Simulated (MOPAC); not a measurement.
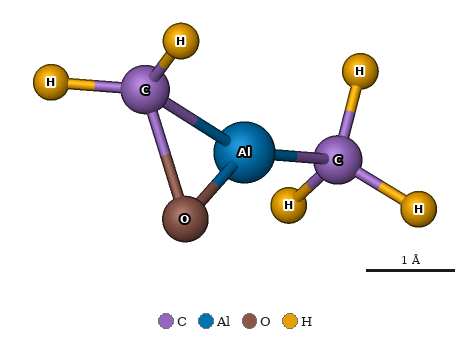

Fig. 1: The structure (ball-and-stick view, seen at a tilt). Sticks mark near contacts. Bond lengths as drawn: Al–C 1.91 to 1.93 Å, Al–O 1.73 Å, C–H 1.08 to 1.10 Å and C–O 1.54 Å.

## Excited-state calculation, with input and output: C2H5AlO (part 1 of 2)

C2H5AlO, computed with INDO/S, RHF (MOPAC 23.2.5).

The geometry was optimised with PM6-DH2.

The input (run.mop):
```
INDO 1SCF C.I.=14 WRTCI=12 CIS MAXCI=300 AUX(PRECISION=6) THREADS=1
job C2H5AlO
[CH3][Al]1[CH2][O]1
C     -0.668285 1     1.309046 1    -1.075864 1
Al     0.088722 1    -0.158702 1    -0.120266 1
C      0.657729 1    -1.264222 1     1.356301 1
O      0.896956 1    -1.693650 1    -0.106163 1
H     -0.006151 1     1.588816 1    -1.904618 1
H     -0.802553 1     2.169845 1    -0.412078 1
H     -1.642279 1     1.017714 1    -1.488064 1
H     -0.021157 1    -1.932406 1     1.859962 1
H      1.585409 1    -1.082770 1     1.873685 1
```

Hardware: 1 thread of Arm Neoverse N1, 54 GiB of memory available, shared host.

Launched with:
```bash
mopac run.mop
```

What the program printed:
```
MOPAC v23.2.5
INDO CALCULATION RESULTS

 *  INDO       - The INDO Hamiltonian to be used
 *  MAXCI =  300 maximum CI states computed
 *  WRTCI =   12 maximum CI states printed
 *  CIS        - C.I. USES 1 ELECTRON EXCITATIONS ONLY
 *  C.I.=14    - 14 M.O.S TO BE USED IN C.I.
 *  1SCF       - DO 1 SCF AND THEN STOP
 *  THREADS=1  - MULTI-THREADING NOT USED
 *  AUX        - OUTPUT AUXILIARY INFORMATION
 *  WARNING: Specified print options may not behave as expected with INDO
INDO 1SCF C.I.=14 WRTCI=12 CIS MAXCI=300 AUX(PRECISION=6) THREADS=1
 job C2H5AlO
 [CH3][Al]1[CH2][O]1
   ATOM   CHEMICAL          X               Y               Z
  NUMBER   SYMBOL      (ANGSTROMS)     (ANGSTROMS)     (ANGSTROMS)

     1       C         -0.66828500  *   1.30904600  *  -1.07586400  *
     2      Al          0.08872200  *  -0.15870200  *  -0.12026600  *
     3       C          0.65772900  *  -1.26422200  *   1.35630100  *
     4       O          0.89695600  *  -1.69365000  *  -0.10616300  *
     5       H         -0.00615100  *   1.58881600  *  -1.90461800  *
     6       H         -0.80255300  *   2.16984500  *  -0.41207800  *
     7       H         -1.64227900  *   1.01771400  *  -1.48806400  *
     8       H         -0.02115700  *  -1.93240600  *   1.85996200  *
     9       H          1.58540900  *  -1.08277000  *   1.87368500  *

          CARTESIAN COORDINATES

    NO.       ATOM           X           Y           Z

     1         C         -0.6683      1.3090     -1.0759
     2        Al          0.0887     -0.1587     -0.1203
     3         C          0.6577     -1.2642      1.3563
     4         O          0.8970     -1.6937     -0.1062
     5         H         -0.0062      1.5888     -1.9046
     6         H         -0.8026      2.1698     -0.4121
     7         H         -1.6423      1.0177     -1.4881
     8         H         -0.0212     -1.9324      1.8600
     9         H          1.5854     -1.0828      1.8737

           Empirical Formula: C2 H5 O Al  =     9 atoms

      MOLECULAR POINT GROUP   :   C1

      RHF CALCULATION, NO. OF DOUBLY OCCUPIED LEVELS = 11

 Summary of symmetry occupancy in each shell:

 SHELL
    1   11
    v   10
 TOTAL  21

                     MOLECULAR ORBITALS

    ROOT NO.    1           2           3           4           5           6

           -40.58463   -32.23404   -25.16936   -16.99382   -16.60191   -16.21421

  S  C   1  -0.03172     0.72285    -0.00490     0.00074     0.00492     0.00116
 PX  C   1  -0.00117    -0.02074    -0.00631     0.28295    -0.15266     0.55410
 PY  C   1   0.00257     0.03838     0.01159     0.15574     0.31113     0.27966
 PZ  C   1  -0.00610    -0.02733     0.02632     0.01448     0.54286    -0.00950

  S Al   2   0.23775     0.22498    -0.00439     0.00121     0.00609    -0.00188
 PX Al   2   0.12582    -0.07768    -0.04697     0.18031    -0.02885     0.04493
 PY Al   2  -0.24032     0.15043     0.08669     0.09559     0.04563     0.02216
 PZ Al   2   0.08134    -0.10290     0.15436     0.00513     0.18222    -0.00813

  S  C   3   0.42655     0.02354     0.59895    -0.00031    -0.00227    -0.00091
 PX  C   3   0.02803     0.00098     0.01634     0.51007    -0.03636    -0.28330
 PY  C   3  -0.04944    -0.00166    -0.03514     0.27147     0.02501    -0.15235
 PZ  C   3  -0.21666    -0.00276     0.27219     0.00142    -0.22379     0.01303

  S  O   4   0.73332     0.03364    -0.44277    -0.00118    -0.07636     0.00819
 PX  O   4  -0.06464     0.00138     0.01590     0.26896    -0.03127    -0.11385
 PY  O   4   0.12009    -0.00247    -0.03257     0.14330     0.03193    -0.06783
 PZ  O   4   0.15615    -0.00034     0.14566     0.00450     0.23741    -0.01827

  S  H   5  -0.01175     0.35681    -0.01900     0.17279    -0.36366     0.36018

  S  H   6  -0.01653     0.35752     0.01854     0.08409     0.51615     0.12844

  S  H   7  -0.01324     0.35765    -0.00820    -0.25750    -0.12886    -0.49027

  S  H   8   0.15619     0.01055     0.39486    -0.40387    -0.07674     0.23364

  S  H   9   0.15620     0.01064     0.39490     0.40086    -0.10783    -0.22208

    ROOT NO.    7           8           9          10          11          12

           -15.80103   -14.91852   -13.44384   -10.84738    -9.40066     0.24168

  S  C   1   0.00627    -0.00135    -0.06417    -0.00009    -0.04014     0.01003
 PX  C   1   0.05018     0.09361    -0.26775    -0.03281    -0.02255    -0.06006
 PY  C   1  -0.06668    -0.18344     0.51446    -0.01665     0.04662    -0.04148
 PZ  C   1  -0.24994     0.18311    -0.30501     0.00014    -0.13620     0.00540

  S Al   2   0.05744     0.54080    -0.30825    -0.00046     0.11523    -0.01874
 PX Al   2   0.03543     0.04781     0.19255     0.13800    -0.07169     0.85392
 PY Al   2  -0.06662    -0.09186    -0.37152     0.07181     0.12691     0.44679
 PZ Al   2   0.13282     0.00484     0.15075     0.00070     0.50509     0.00897

  S  C   3   0.05969     0.02677     0.01198    -0.00013     0.13369     0.00587
 PX  C   3  -0.02664    -0.18864    -0.07572    -0.19250    -0.27464    -0.04407
 PY  C   3   0.04984     0.35200     0.14266    -0.10241     0.52006    -0.01363
 PZ  C   3  -0.47225     0.09699     0.10518    -0.00151    -0.08554    -0.00155

  S  O   4  -0.34931    -0.17070    -0.04465    -0.00026     0.06449     0.00260
 PX  O   4  -0.17104    -0.23082    -0.14074     0.81256     0.24110    -0.18542
 PY  O   4   0.31222     0.44191     0.27012     0.42970    -0.45303    -0.09248
 PZ  O   4   0.55343    -0.39026    -0.25217     0.00702    -0.06726    -0.00380

  S  H   5   0.17780    -0.10758     0.13831    -0.02256     0.08159    -0.06763

  S  H   6  -0.18313    -0.03308     0.18635    -0.00863    -0.06199    -0.02918

  S  H   7   0.06011    -0.08527     0.15283     0.03142     0.03989     0.08925

  S  H   8  -0.15587    -0.02427     0.01931     0.20059    -0.12671     0.05661

  S  H   9  -0.16132    -0.02652     0.02010    -0.20035    -0.12744    -0.05994

    ROOT NO.   13          14          15          16          17          18

             0.67328     2.62037     4.58830     5.21285     6.82615     6.85165

  S  C   1  -0.39481     0.15523     0.49892     0.19840    -0.00028    -0.00256
 PX  C   1  -0.15805     0.03789    -0.11781    -0.10164     0.59977    -0.25625
 PY  C   1   0.30196    -0.07094     0.22541     0.19532     0.36940     0.27516
 PZ  C   1  -0.20448     0.00822    -0.14284    -0.12717     0.08789     0.60268

  S Al   2   0.66235    -0.08214     0.15980     0.10784     0.00060     0.00231
 PX Al   2  -0.00910    -0.13555     0.14179    -0.03780    -0.02484     0.00802
 PY Al   2   0.07317     0.24152    -0.26788     0.07253    -0.01633    -0.00719
 PZ Al   2   0.02752     0.72141    -0.04015     0.04731    -0.00475    -0.03258

  S  C   3  -0.24258    -0.29418    -0.27020     0.46392     0.00033     0.00141
 PX  C   3   0.14538     0.14671    -0.04905     0.19522    -0.00440    -0.00612
 PY  C   3  -0.27820    -0.27701     0.09252    -0.36901    -0.00070     0.01211
 PZ  C   3   0.04210    -0.02192     0.01745     0.01186     0.00116     0.00759

  S  O   4  -0.09240     0.10994    -0.06538    -0.08149    -0.00044    -0.00020
 PX  O   4   0.06871    -0.13272     0.08156     0.01279     0.00424     0.00089
 PY  O   4  -0.14310     0.25506    -0.15767    -0.01987     0.00092    -0.00305
 PZ  O   4   0.06479    -0.15698     0.16733    -0.28307     0.00163     0.01245

  S  H   5   0.10579    -0.00845    -0.34688    -0.17104    -0.33843     0.46461

  S  H   6   0.10342    -0.12477    -0.32143    -0.18705    -0.23190    -0.52368

  S  H   7   0.10816    -0.04138    -0.33845    -0.17528     0.57165     0.06079

  S  H   8   0.07441     0.14754     0.17431    -0.38934    -0.00510     0.00036

  S  H   9   0.07094     0.14723     0.17417    -0.38975     0.00457    -0.00037

    ROOT NO.   19          20          21

             7.94475     8.21719     9.29527

  S  C   1   0.00021    -0.03506     0.03277
 PX  C   1   0.00707    -0.13920     0.07439
 PY  C   1   0.00123     0.27181    -0.14476
 PZ  C   1   0.00182    -0.19662     0.08856

  S Al   2   0.00011    -0.03401     0.06783
 PX Al   2  -0.02802    -0.29198     0.14098
 PY Al   2  -0.01993     0.55927    -0.27278
 PZ Al   2   0.00100    -0.19920     0.25353

  S  C   3  -0.00017     0.01301    -0.05132
 PX  C   3   0.63373    -0.12424     0.02158
 PY  C   3   0.33313     0.24103    -0.05322
 PZ  C   3   0.00389     0.28680     0.70205

  S  O   4  -0.00162     0.25072     0.08635
 PX  O   4  -0.03340    -0.15402    -0.01329
 PY  O   4  -0.02018     0.28748     0.01835
 PZ  O   4  -0.00163     0.25392     0.41148

  S  H   5  -0.00060    -0.11133     0.05159

  S  H   6  -0.00004    -0.11140     0.04953

  S  H   7   0.00325    -0.10989     0.05034

  S  H   8   0.49234    -0.02338    -0.24288

  S  H   9  -0.49216    -0.03005    -0.24228

 Reference determinate nber   1 is ALPHA 1 -  11
 SINGLE excitations FROM orbs   5 to  11 INTO orbs  12 to  18

 CI excitations=   50:        = 50
 The lowest   50 spin-adapted configurations of multiplicity=  1
     sym   eV   cm**-1 -dets- dipole oscilator X FRAG ....Excitations named from first reference determinate
                       tot  #  Debye  strength

   1      0.000      0.  1  1  3.3533 0.000000 0  0 (    )->(       )
   2      4.715  38031.  1  1  3.4650 0.006337 1  1 (  11)->(  12   )
   3      6.318  50961.  1  1  4.0754 0.104006 1  1 (  11)->(  13   )
   4      6.678  53865.  1  1  4.5033 0.104719 1  1 (  10)->(  12   )
   5      6.871  55421.  1  1  6.2721 0.003289 1  1 (  10)->(  13   )
   6      7.972  64301.  1  1  2.8697 0.000005 1  1 (  10)->(  14   )
   7      8.347  67324.  1  1  2.4951 0.504625 1  1 (  11)->(  14   )
   8      8.987  72482.  1  1  7.3184 0.099117 1  1 (   9)->(  12   )
   9      9.504  76654.  1  1  3.6612 0.069377 1  1 (  11)->(  16   )
  10      9.853  79471.  1  1  7.9998 0.045790 1  1 (  11)->(  15   )
  11     10.556  85139.  1  1  1.5305 0.347839 1  1 (   8)->(  12   )
  12     10.714  86411.  1  1  3.3695 0.014390 1  1 (  10)->(  16   )
  13     10.824  87304.  1  1  5.5931 0.374411 1  1 (   9)->(  13   )
  14     11.225  90537.  1  1  9.8740 0.001563 1  1 (  10)->(  15   )
  15     11.286  91030.  1  1  2.2315 0.010220 1  1 (   7)->(  12   )
  16     11.532  93012.  1  1  2.9709 0.020309 1  1 (   8)->(  13   )
  17     11.790  95094.  1  1  9.0235 0.329880 1  1 (   9)->(  14   )
  18     11.839  95492.  1  1  3.9242 0.015930 1  1 (   7)->(  13   )
  19     11.997  96765.  1  1  7.1406 0.000334 1  1 (   6)->(  13   )
  20     12.333  99471.  1  1  8.8879 0.003633 1  1 (   5)->(  13   )
  21     12.394  99967.  1  1  8.8351 0.315081 1  1 (   6)->(  12   )
  22     12.524 101014.  1  1 10.6556 0.006653 1  1 (   5)->(  12   )
  23     12.586 101511.  1  1 12.7951 0.008497 1  1 (  11)->(  17   )
  24     12.639 101939.  1  1 12.5799 0.005121 1  1 (  11)->(  18   )
  25     13.201 106472.  1  1  0.5602 0.013338 1  1 (   8)->(  14   )
  26     13.271 107035.  1  1  2.3973 0.092915 1  1 (   9)->(  15   )
  27     13.310 107351.  1  1  0.5502 0.072563 1  1 (   7)->(  14   )
  28     14.327 115553.  1  1 14.6975 0.001058 1  1 (  10)->(  17   )
  29     14.365 115866.  1  1 14.7797 0.000545 1  1 (  10)->(  18   )
  30     14.423 116330.  1  1  3.9573 0.056881 1  1 (   9)->(  17   )
  31     14.471 116715.  1  1  3.5142 0.061088 1  1 (   9)->(  18   )
  32     14.576 117564.  1  1 12.8366 0.086260 1  1 (   9)->(  16   )
  33     14.651 118166.  1  1 10.5487 0.001354 1  1 (   6)->(  14   )
  34     15.162 122294.  1  1 12.3265 0.015647 1  1 (   5)->(  14   )
  35     15.480 124851.  1  1  4.6056 0.021332 1  1 (   8)->(  16   )
  36     15.505 125053.  1  1  6.8288 0.001190 1  1 (   8)->(  15   )
  37     15.965 128763.  1  1  3.8172 0.057602 1  1 (   6)->(  15   )
  38     16.027 129269.  1  1  4.1728 0.118757 1  1 (   7)->(  16   )
  39     16.180 130499.  1  1  7.6347 0.008126 1  1 (   7)->(  15   )
  40     16.210 130743.  1  1  5.5823 0.061989 1  1 (   5)->(  15   )
  41     17.081 137770.  1  1  2.8636 0.152030 1  1 (   6)->(  18   )
  42     17.148 138308.  1  1  3.6348 0.161755 1  1 (   5)->(  17   )
  43     17.325 139737.  1  1 14.3158 0.001374 1  1 (   6)->(  16   )
  44     17.759 143238.  1  1 11.7223 0.012706 1  1 (   8)->(  17   )
  45     17.793 143514.  1  1 11.6818 0.010439 1  1 (   8)->(  18   )
  46     17.857 144026.  1  1 16.0113 0.000967 1  1 (   5)->(  16   )
  47     18.490 149131.  1  1  3.0083 0.242517 1  1 (   6)->(  17   )
  48     18.727 151041.  1  1  2.1063 0.266721 1  1 (   5)->(  18   )
  49     18.833 151896.  1  1 12.5200 0.034446 1  1 (   7)->(  17   )
  50     19.110 154136.  1  1 12.5178 0.039572 1  1 (   7)->(  18   )

 Depression of ground-state after CI=          0. cm**-1 Energy= -1665.5466734 eV
 Dipole moment= -1.584835  2.946910  0.221015 tot=  3.353331 Debyes

  CI trans.  energy frequency wavelength oscillator--------- polarization---------  dipole  ------ components-----
 st.  symm.    eV      cm - 1       nm      strength       x          y         z       moment     x       y       z
```

The MOPAC run behind this (9 atoms in its input) needed 0.04 s of wall time on one thread of Arm Neoverse N1. The machine was shared with other jobs.
